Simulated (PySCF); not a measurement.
**NMR shielding calculation, with input and output: Si₂H₅BrO**

System: Si₂H₅BrO.
Method: GIAO PBE0/pcSseg-1 NMR shielding, non-relativistic, gas phase (PySCF 2.14.0).

The geometry comes from this level: GFN2-xTB. Figures and captions count atoms from 1; the log counts them from 0 in places.

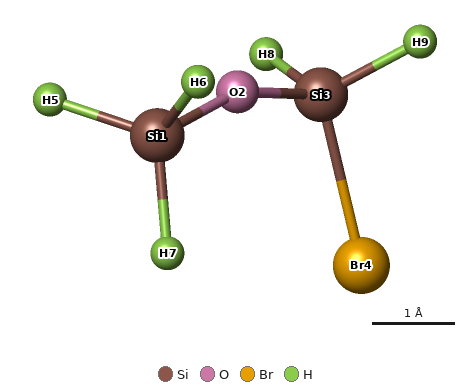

Fig. 1: The structure as given in the input (ball-and-stick view, seen at a tilt; atoms are numbered from 1 in the order of the input). Bond lengths as drawn: Br–Si 2.20 Å, H–Si 1.45 to 1.46 Å and O–Si 1.60 to 1.63 Å.

## Input file
```
{"job": {"kind": "nmr", "xc": "PBE0", "basis": "pcSseg-1"}, "charge": 0, "multiplicity": 1}
Si    -1.610043    -0.128543    -0.182531
O     -0.099403     0.257890     0.297749
Si     1.502640     0.280254     0.337154
Br     2.227329    -1.148787    -1.172451
H     -2.156609     1.128213    -0.682977
H     -2.243359    -0.610075     1.039943
H     -1.493233    -1.150437    -1.217131
H      1.955183     1.594660    -0.074347
H      1.931056    -0.217182     1.629412
```

The first line tells a small driver script what to run in PySCF; the rest is the geometry in Å.

Launched with:
```bash
OMP_NUM_THREADS=1 python <driver script> task.json out
```

## Log
```
coarse grid: 37696 points
cycle   1  E = -3230.4451239057  dE = -8.766e-01  |g| = 1.007e+00  |ddm| = 2.851e+00
cycle   2  E = -3230.2549433488  dE =  1.902e-01  |g| = 1.295e+00  |ddm| = 1.486e+00
cycle   3  E = -3230.5401421990  dE = -2.852e-01  |g| = 2.639e-01  |ddm| = 1.185e+00
cycle   4  E = -3230.5520366219  dE = -1.189e-02  |g| = 3.422e-02  |ddm| = 1.963e-01
cycle   5  E = -3230.5522017962  dE = -1.652e-04  |g| = 1.196e-02  |ddm| = 4.248e-02
cycle   6  E = -3230.5522435765  dE = -4.178e-05  |g| = 3.025e-03  |ddm| = 1.563e-02
cycle   7  E = -3230.5522450492  dE = -1.473e-06  |g| = 5.971e-04  |ddm| = 3.292e-03
final grid: 75000 points
cycle   8  E = -3230.5522476204  dE = -2.988e-08  |g| = 6.606e-04  |ddm| = 1.469e-03
cycle   9  E = -3230.5522476217  dE = -1.251e-09  |g| = 7.121e-04  |ddm| = 1.224e-03
cycle  10  E = -3230.5522476727  dE = -5.097e-08  |g| = 5.122e-05  |ddm| = 5.644e-04
cycle  11  E = -3230.5522476732  dE = -5.207e-10  |g| = 1.572e-05  |ddm| = 4.852e-05
```

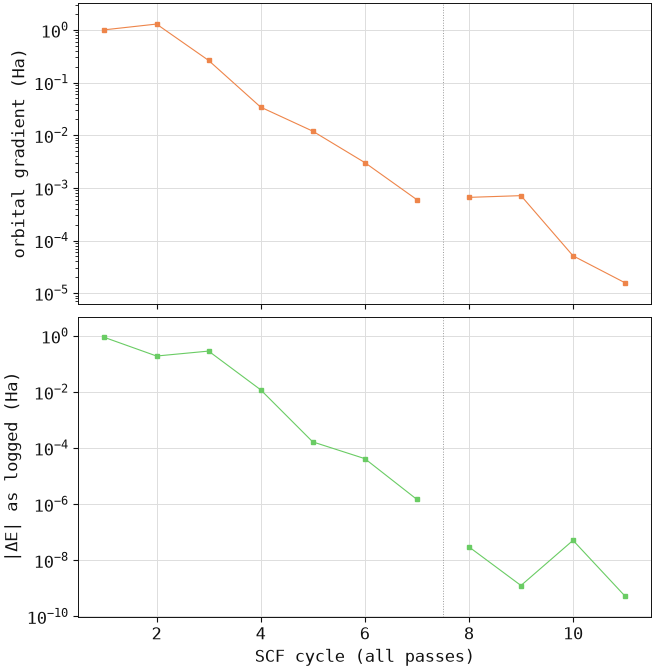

Fig. 2: Convergence of the self-consistent field: orbital gradient and size of the energy change against the SCF cycle. The dotted line marks the change from a coarse to the final integration grid. The first 7 cycles use a coarse grid, the final grid takes over at cycle 8, and the field converges after 11 cycles in all.

```
converged SCF energy = -3230.5522476732

GIAO shielding tensors (ppm)
atom      isotropic    diamagn.    paramagn.     s11        s22        s33       span
  0 Si     391.137     879.257    -488.120    355.912    366.647    450.851     94.939
  1 O      298.904     398.226     -99.322    214.087    302.409    380.216    166.129
  2 Si     371.176     878.147    -506.971    341.312    365.172    407.044     65.732
  3 Br    2597.359    3126.271    -528.912   2252.885   2709.975   2829.217    576.332
  4 H       26.532      28.999      -2.467     22.901     24.828     31.866      8.965
  5 H       26.531      28.959      -2.428     22.864     24.829     31.901      9.037
  6 H       26.425      29.529      -3.104     22.377     26.502     30.395      8.017
  7 H       25.937      28.207      -2.270     21.278     24.406     32.127     10.849
  8 H       25.944      28.189      -2.245     21.276     24.411     32.146     10.870
```

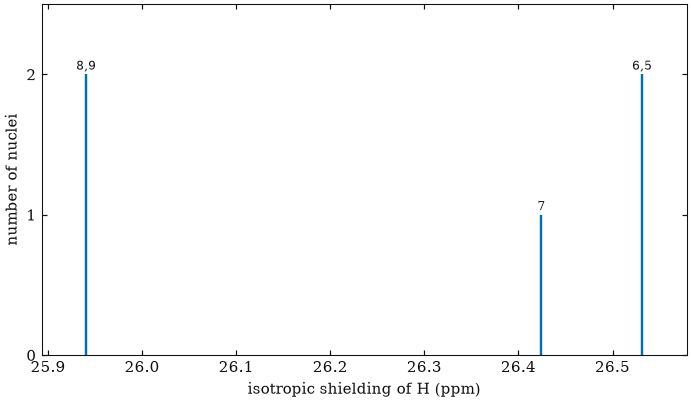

Fig. 3: Isotropic shieldings of the hydrogen nuclei in this fixed geometry, labelled by atom number; shielding grows to the right, so chemical shift grows to the left. The least shielded is H8 (25.9 ppm), the most shielded H5 (26.5 ppm).

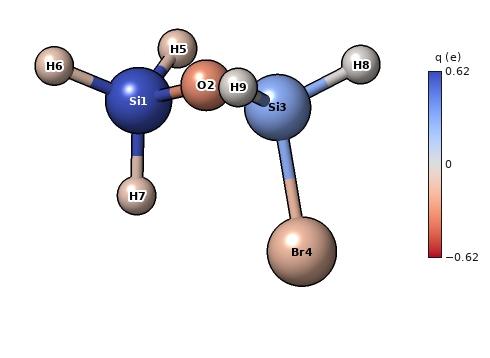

Fig. 4: ESP-fitted charges, as the colour of each atom (ball-and-stick view, seen at a tilt; atoms are numbered from 1 in the order of the input). By element: Si +0.29 to +0.59, O −0.32, Br −0.17 and H −0.12 to −0.02 e.

## Key numbers

| quantity | value |
| --- | --- |
| outcome | converged |
| total energy | −3230.552248 hartree |
| HOMO | −8.31 eV |
| LUMO | 0.02 eV |
| dipole moment | 1.50 D |
| isotropic shielding, Si | 371.2 to 391.1 ppm |
| isotropic shielding, O | 298.9 ppm |
| isotropic shielding, Br | 2597.4 ppm |
| isotropic shielding, H | 25.9 to 26.5 ppm |
| hardware | 1 CPU thread, shared host |
| wall time | 11 s |
| peak memory | 0.64 GiB |

Spin–orbit coupling is left out, which matters for the heavy atoms.

Hardware used: one thread of Arm Neoverse V1. The machine was shared with other jobs.
